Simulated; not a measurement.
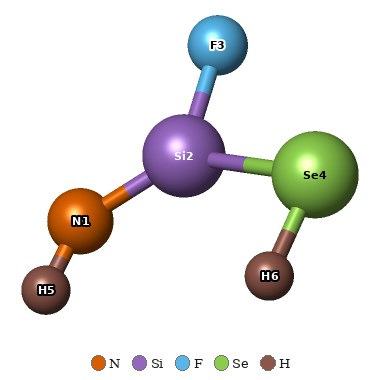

The system is FH₂NSeSi (SMILES N=[Si](F)[SeH]) with the probe Cl-; the picture shows it without the atoms that are moved over the map. 
- The probe is moved over a plane parallel to the molecule's main plane, 2.70 Å above it.
- Coordinates scanned: (1) x of the probe's Cl atom; (2) y of the probe's Cl atom.
- Nothing is relaxed (molecule and probe rigid).
- The grid has 15 × 15 points.
- All energies are given in kJ/mol relative to molecule and probe far apart, each relaxed in its own basis (no counterpoise correction).
- Level of theory: RHF/def2-SVPD.

Range: x of the probe's Cl atom from −3.36 to 3.36 Å; y of the probe's Cl atom from −3.36 to 3.36 Å.

Q: What landscape does the calculation give?

A: The lowest grid point is at x of the probe's Cl atom = 0.00 Å, y of the probe's Cl atom = 0.00 Å [nearest 1 Si at 2.71 Å], −63 kJ/mol from molecule and probe far apart, each relaxed in its own basis (no counterpoise correction). The energy also falls towards the edge at x of the probe's Cl atom = 1.92 Å, y of the probe's Cl atom = −3.36 Å [nearest 1 H at 3.04 Å] (21 kJ/mol above the lowest), where a further well may lie outside the range. The highest grid point, x of the probe's Cl atom = 1.92 Å, y of the probe's Cl atom = −0.48 Å [nearest 1 Se at 2.70 Å], lies 129 kJ/mol above the lowest. Fitted over the points near the minimum, the curvatures are about 0.79 and 1.3 eV/Å² along the soft and the stiff direction.

```
y of the probe's Cl atom ↓, x of the probe's Cl atom →  −3.36  −2.88  −2.40  −1.92  −1.44  −0.96  −0.48  0.00  0.48  0.96  1.44  1.92  2.40  2.88  3.36
                                                  3.36     16     15     13     12     10      8      6     3    −1    −4    −7    −9   −10   −10   −10
                                                  2.88     17     15     13     11     10      8      6     2    −3    −8   −11   −13   −14   −14   −13
                                                  2.40     18     16     13     11      9      7      5     0    −6   −12   −16   −18   −18   −17   −16
                                                  1.92     20     17     13      9      5      3     −1    −6   −13   −19   −21   −21   −20   −19   −18
                                                  1.44     22     19     14      8      0     −8    −15   −22   −26   −26   −22   −18   −16   −16   −18
                                                  0.96     25     23     18      9     −5    −22    −36   −44   −41   −29   −13    −3    −2    −7   −13
                                                  0.48     29     29     26     17     −2    −28    −52   −62   −50   −22     8    25    23     9    −6
                                                  0.00     33     36     38     32     13    −19    −51   −63   −47    −7    34    54    48    25     1
                                                 −0.48     34     41     47     48     33      1    −34   −50   −35     5    47    66    56    28     0
                                                 −0.96     32     40     49     54     45     18    −15   −33   −25     5    38    53    42    17    −8
                                                 −1.44     26     32     40     45     40     20     −7   −24   −23    −6    15    24    15    −3   −19
                                                 −1.92     19     22     26     28     23      9    −10   −25   −28   −21   −11    −6   −11   −21   −30
                                                 −2.40     11     10     11      9      5     −5    −18   −29   −34   −33   −29   −28   −30   −34   −36
                                                 −2.88      4      2     −1     −4     −9    −16    −24   −32   −37   −39   −39   −39   −39   −39   −39
                                                 −3.36     −1     −4     −7    −11    −16    −21    −27   −33   −37   −40   −42   −42   −41   −40   −38
```

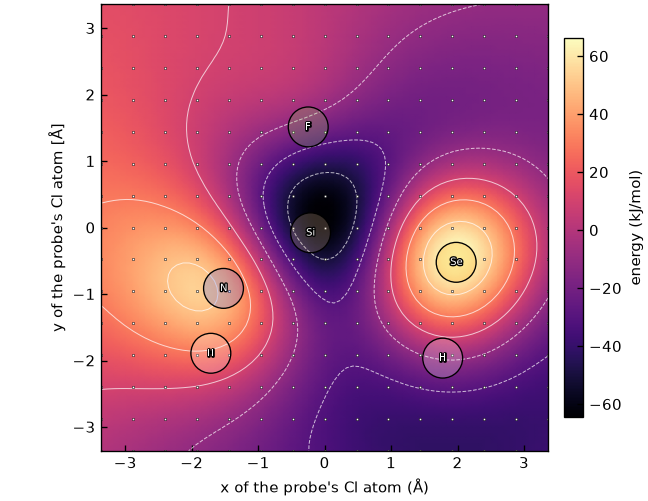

In the figure: a smooth colour map with a few white contour lines, dots at the grid points, labelled circles for the molecule's atoms, projected on the plane. Between grid points the surface is interpolated.

The whole map (225 points run) took 47 min on 1 thread of Arm Neoverse N1, on a shared host.
